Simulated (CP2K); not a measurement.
**C2H6Si (SMILES CC[SiH]) at BLYP-D3(BJ)/DZVP-MOLOPT-SR-GTH (core potential)**

What is the energy change on altering one bond length of C2H6Si at BLYP-D3(BJ)/DZVP-MOLOPT-SR-GTH (core potential)? 

The calculation is run with CP2K 2026.2.

2 further runs of the same task are left out: 2 set aside as unsound or not needed. Runs told in other sessions of the task aren't counted.

## Step 1: The structure to begin with

C2H6Si: 9 atoms, total charge 0, spin state singlet. As SMILES, `CC[SiH]`. The shape is that of a PBE0-D4/def2-TZVP optimisation. This is one conformer, not always the lowest.

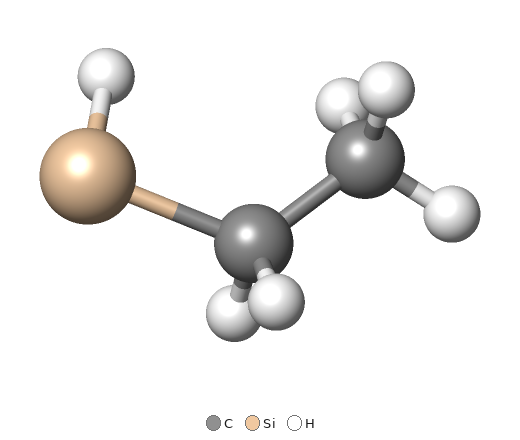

Viewed from a chosen angle; carbon grey, silicon light orange, hydrogen white.

## Step 2: The energy at BLYP-D3(BJ)/DZVP-MOLOPT-SR-GTH (core potential)

File gas.inp:

```
&FORCE_EVAL
  METHOD QUICKSTEP
  &DFT
    BASIS_SET_FILE_NAME BASIS_MOLOPT
    POTENTIAL_FILE_NAME GTH_POTENTIALS
    CHARGE 0
    MULTIPLICITY 1
    &QS
      METHOD GPW
      EPS_DEFAULT 1.0E-10
    &END QS
    &MGRID
      CUTOFF 400
      REL_CUTOFF 50
      NGRIDS 4
    &END MGRID
    &POISSON
      PERIODIC NONE
      POISSON_SOLVER MULTIPOLE
    &END POISSON
    &SCF
      SCF_GUESS ATOMIC
      EPS_SCF 1.0E-06
      MAX_SCF 30
      &OT ON
        MINIMIZER DIIS
        PRECONDITIONER FULL_ALL
      &END OT
      &OUTER_SCF
        EPS_SCF 1.0E-06
        MAX_SCF 5
      &END OUTER_SCF
    &END SCF
    &XC
      &XC_FUNCTIONAL BLYP
      &END XC_FUNCTIONAL
      &VDW_POTENTIAL
        POTENTIAL_TYPE PAIR_POTENTIAL
        &PAIR_POTENTIAL
          TYPE DFTD3(BJ)
          PARAMETER_FILE_NAME dftd3.dat
          REFERENCE_FUNCTIONAL BLYP
          R_CUTOFF 15
        &END PAIR_POTENTIAL
      &END VDW_POTENTIAL
    &END XC
    &PRINT
      &MOMENTS
        PERIODIC F
        REFERENCE COM
        MAX_MOMENT 1
      &END MOMENTS
      &MO_CUBES
        NLUMO 3
        NHOMO -1
        WRITE_CUBE F
      &END MO_CUBES
      &HIRSHFELD OFF
      &END HIRSHFELD
    &END PRINT
  &END DFT
  &SUBSYS
    &CELL
      ABC [angstrom] 9.7 9.9 10.6
      PERIODIC NONE
    &END CELL
    &COORD
      C     -0.593600     0.495600    -0.562700
      C      0.423400    -0.563800    -0.158900
      Si     1.475100    -0.358700     1.398700
      H     -1.208900     0.173100    -1.407700
      H     -0.098000     1.423000    -0.860500
      H     -1.258400     0.736300     0.269500
      H      1.051000    -0.864800    -1.004300
      H     -0.103000    -1.497700     0.133400
      H      0.401100     0.410600     2.175300
    &END COORD
    &TOPOLOGY
      &CENTER_COORDINATES
      &END CENTER_COORDINATES
    &END TOPOLOGY
    &KIND C
      BASIS_SET DZVP-MOLOPT-SR-GTH-q4
      POTENTIAL GTH-BLYP-q4
    &END KIND
    &KIND Si
      BASIS_SET DZVP-MOLOPT-SR-GTH-q4
      POTENTIAL GTH-BLYP-q4
    &END KIND
    &KIND H
      BASIS_SET DZVP-MOLOPT-SR-GTH-q1
      POTENTIAL GTH-BLYP-q1
    &END KIND
  &END SUBSYS
&END FORCE_EVAL

&GLOBAL
  PROJECT gas
  RUN_TYPE ENERGY
  PRINT_LEVEL MEDIUM
&END GLOBAL
```

Run with:

```
$ OMP_NUM_THREADS=1 cp2k.psmp -i gas.inp > gas.out 2>&1
```

Log:

```text
CP2K| version string:                                       CP2K version 2026.2
[...]
 GLOBAL| Method name                                                        CP2K
[...]
 GLOBAL| Run type                                                         ENERGY
[...]
 DFT| Spin restricted Kohn-Sham (RKS) calculation                            RKS
 DFT| Multiplicity                                                             1
[...]
 DFT| Charge                                                                   0
[...]
 FUNCTIONAL| BECKE88:
 FUNCTIONAL| LYP:
[...]
 QS| Method:                                                                 GPW
[...]
 QS| Density cutoff [a.u.]:                                                200.0
[...]
 QS| Relative density cutoff [a.u.]:                                        25.0
[...]
                             - Atoms:                                          9
[...]
                             - Spherical basis functions:                     69
[...]
 Number of electrons:                                                         18
[...]
     1 OT DIIS     0.15E+00    1.5     0.20828857       -16.7583002708 -1.68E+01
[...]
     3 OT DIIS     0.15E+00    1.2     0.00000074       -18.7149673252 -9.13E-11
  *** SCF run converged in     3 steps ***
[...]
  Overlap energy of the core charge distribution:               0.00000129690514
  Self energy of the core charge distribution:                -45.42281429683207
  Core Hamiltonian energy:                                     13.64341812844281
  Hartree energy:                                              19.80132660692910
  Exchange-correlation energy:                                 -6.72362304835013
  Dispersion energy:                                           -0.01327601228067
  Total energy:                                               -18.71496732518582
[...]
                     Mulliken Population Analysis
 #  Atom  Element  Kind  Atomic population                           Net charge
       1     C        1          4.234493                             -0.234493
       2     C        1          4.241191                             -0.241191
       3     Si       2          3.902819                              0.097181
       4     H        3          0.930283                              0.069717
       5     H        3          0.932243                              0.067757
       6     H        3          0.929448                              0.070552
       7     H        3          0.929043                              0.070957
       8     H        3          0.924220                              0.075780
       9     H        3          0.976260                              0.023740
 # Total charge                             18.000000                 -0.000000
[...]
  Dipole moment [Debye]
    X= -0.5416266E+00 Y= -0.6429804E-01 Z= -0.6626279E+00  Total=      0.8582362
[...]
 HOMO - LUMO gap [eV] :    1.904499
 ENERGY| Total FORCE_EVAL ( QS ) energy [hartree]            -18.714967325185818
[...]
```

It took 44 s on 1 thread of Intel Xeon Platinum 8375C at 2.90GHz (Ice Lake), shared host; peak memory 0.84 GiB.

## Step 3: The distorted shape

File job.inp:

```
&FORCE_EVAL
  METHOD Quickstep
  &DFT
    BASIS_SET_FILE_NAME BASIS_MOLOPT
    POTENTIAL_FILE_NAME GTH_POTENTIALS
    CHARGE 0
    MULTIPLICITY 1
    &QS
      METHOD GPW
      EPS_DEFAULT 1.0E-10
    &END QS
    &MGRID
      CUTOFF 400
      REL_CUTOFF 50
      NGRIDS 4
    &END MGRID
    # cluster boundary conditions
    &POISSON
      PERIODIC NONE
      POISSON_SOLVER MULTIPOLE
    &END POISSON
    # self-consistent field
    &SCF
      SCF_GUESS ATOMIC
      EPS_SCF 1.0E-06
      MAX_SCF 30
      &OT ON
        MINIMIZER DIIS
        PRECONDITIONER FULL_ALL
      &END OT
      &OUTER_SCF
        EPS_SCF 1.0E-06
        MAX_SCF 5
      &END OUTER_SCF
    &END SCF
    &XC
      &XC_FUNCTIONAL BLYP
      &END XC_FUNCTIONAL
      &VDW_POTENTIAL
        POTENTIAL_TYPE PAIR_POTENTIAL
        &PAIR_POTENTIAL
          TYPE DFTD3(BJ)
          PARAMETER_FILE_NAME dftd3.dat
          REFERENCE_FUNCTIONAL BLYP
          R_CUTOFF 15
        &END PAIR_POTENTIAL
      &END VDW_POTENTIAL
    &END XC
    # extra output
    &PRINT
      &MOMENTS
        PERIODIC F
        REFERENCE COM
        MAX_MOMENT 1
      &END MOMENTS
      &MO_CUBES
        NLUMO 3
        NHOMO -1
        WRITE_CUBE F
      &END MO_CUBES
      &HIRSHFELD OFF
      &END HIRSHFELD
    &END PRINT
  &END DFT
  # atoms, cell and kinds
  &SUBSYS
    &CELL
      ABC [angstrom] 10 9.9 11.1
      PERIODIC NONE
    &END CELL
    &COORD
      C     -0.909087     0.434075    -1.029946
      C      0.107913    -0.625325    -0.626146
      Si     1.475100    -0.358700     1.398700
      H     -1.524387     0.111575    -1.874946
      H     -0.413487     1.361475    -1.327746
      H     -1.573887     0.674775    -0.197746
      H      0.735513    -0.926325    -1.471546
      H     -0.418487    -1.559225    -0.333846
      H      0.401100     0.410600     2.175300
    &END COORD
    &TOPOLOGY
      &CENTER_COORDINATES
      &END CENTER_COORDINATES
    &END TOPOLOGY
    &KIND C
      BASIS_SET DZVP-MOLOPT-SR-GTH-q4
      POTENTIAL GTH-BLYP-q4
    &END KIND
    &KIND Si
      BASIS_SET DZVP-MOLOPT-SR-GTH-q4
      POTENTIAL GTH-BLYP-q4
    &END KIND
    &KIND H
      BASIS_SET DZVP-MOLOPT-SR-GTH-q1
      POTENTIAL GTH-BLYP-q1
    &END KIND
  &END SUBSYS
&END FORCE_EVAL

&GLOBAL
  PROJECT job
  RUN_TYPE ENERGY
  PRINT_LEVEL MEDIUM
&END GLOBAL
```

Run with:

```
$ OMP_NUM_THREADS=1 cp2k.psmp job.inp > job.out
```

Log:

```text
CP2K| version string:                                       CP2K version 2026.2
[...]
 GLOBAL| Method name                                                        CP2K
[...]
 GLOBAL| Run type                                                         ENERGY
[...]
 DFT| Spin restricted Kohn-Sham (RKS) calculation                            RKS
 DFT| Multiplicity                                                             1
[...]
 DFT| Charge                                                                   0
[...]
 FUNCTIONAL| BECKE88:
 FUNCTIONAL| LYP:
[...]
 QS| Method:                                                                 GPW
[...]
 QS| Density cutoff [a.u.]:                                                200.0
[...]
 QS| Relative density cutoff [a.u.]:                                        25.0
[...]
                             - Atoms:                                          9
[...]
                             - Spherical basis functions:                     69
[...]
 Number of electrons:                                                         18
[...]
     1 OT DIIS     0.15E+00    1.5     0.19461675       -16.7539587719 -1.68E+01
[...]
     1 OT DIIS     0.15E+00    3.1     0.00000077       -18.6814435449 -5.27E-11
  *** SCF run converged in     1 steps ***
[...]
  Overlap energy of the core charge distribution:               0.00000129636531
  Self energy of the core charge distribution:                -45.42281429683207
  Core Hamiltonian energy:                                     13.37754149062180
  Hartree energy:                                              20.00167959152958
  Exchange-correlation energy:                                 -6.62528303358488
  Dispersion energy:                                           -0.01256859300012
  Total energy:                                               -18.68144354490040
[...]
                     Mulliken Population Analysis
 #  Atom  Element  Kind  Atomic population                           Net charge
       1     C        1          4.235754                             -0.235754
       2     C        1          4.199801                             -0.199801
       3     Si       2          3.919961                              0.080039
       4     H        3          0.927794                              0.072206
       5     H        3          0.933029                              0.066971
       6     H        3          0.930109                              0.069891
       7     H        3          0.941331                              0.058669
       8     H        3          0.939391                              0.060609
       9     H        3          0.972830                              0.027170
 # Total charge                             18.000000                 -0.000000
[...]
  Dipole moment [Debye]
    X=  0.5710536E-02 Y=  0.2008428E-01 Z=  0.2364573E+00  Total=      0.2373775
[...]
 HOMO - LUMO gap [eV] :    1.417461
 ENERGY| Total FORCE_EVAL ( QS ) energy [hartree]            -18.681443544900397
[...]
```

Wall time 52 s (1 thread of Intel Xeon Platinum 8375C at 2.90GHz (Ice Lake), shared host); peak memory 0.9 GiB.

## Step 4: What came out

At BLYP-D3(BJ)/DZVP-MOLOPT-SR-GTH (core potential):

| quantity | value |
| --- | --- |
| first shape: total energy | -18.71497 Eh |
| first shape: dipole moment | 0.86 D |
| first shape: HOMO energy | -4.77 eV |
| first shape: LUMO energy | -2.86 eV |
| first shape: HOMO–LUMO gap | 1.90 eV |
| first shape: dispersion energy | -34.86 kJ/mol |
| distorted shape: total energy | -18.68144 Eh |
| distorted shape: dipole moment | 0.24 D |
| distorted shape: HOMO energy | -4.86 eV |
| distorted shape: LUMO energy | -3.44 eV |
| distorted shape: HOMO–LUMO gap | 1.42 eV |
| distorted shape: dispersion energy | -33.00 kJ/mol |
| energy change with the C2–Si3 bond stretched from 1.891 to 2.458 Å | 0.912 eV |

What this shows: With the C2–Si3 bond stretched from 1.891 to 2.458 Å the energy rises by 0.91 eV (21.0 kcal/mol). The first shape isn't relaxed at this level, so the change isn't measured from a minimum.
